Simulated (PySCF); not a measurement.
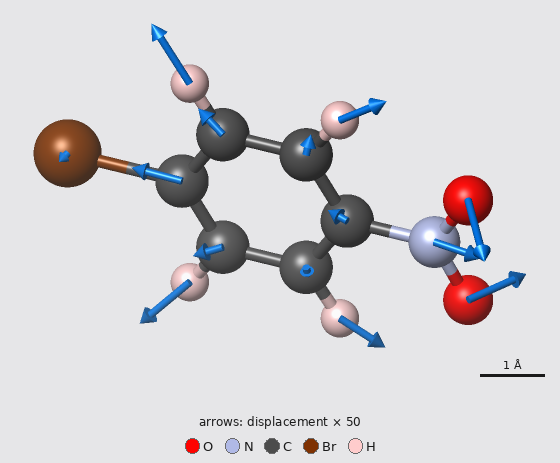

A relaxation of C6H4BrNO2. The starting structure is drawn; blue arrows show the displacements, 50 times their true length. The two geometries are superimposed by the best rigid fit.

A ball-and-stick model, seen from a free direction.

The start comes from GFN2-xTB.

Theory: PBE0-D3(BJ)/def2-SVP geometry optimisation, gas phase in PySCF. 

### What happened in the run?

The largest move after the best rigid fit is that of an O atom, 0.028 Å. By element the largest moves are O 0.028 Å, H 0.023 Å, C 0.017 Å, N 0.016 Å, Br 0.004 Å. Near-neighbour distances that change, for instance: C–N 1.444 → 1.468 Å, Br–C 1.896 → 1.880 Å, C–H 1.079 → 1.090 Å, C–C 1.380 → 1.390 Å. Over 7 geometry steps the energy falls by 2.75 kJ/mol.

Time and hardware: the PBE0-D3(BJ)/def2-SVP geometry optimisation behind this (14 atoms in its input) took 1.8 min (wall time) on one thread of Intel Xeon 6975P-C, with a peak memory of 0.83 GiB. The host was shared, so the time is rough.
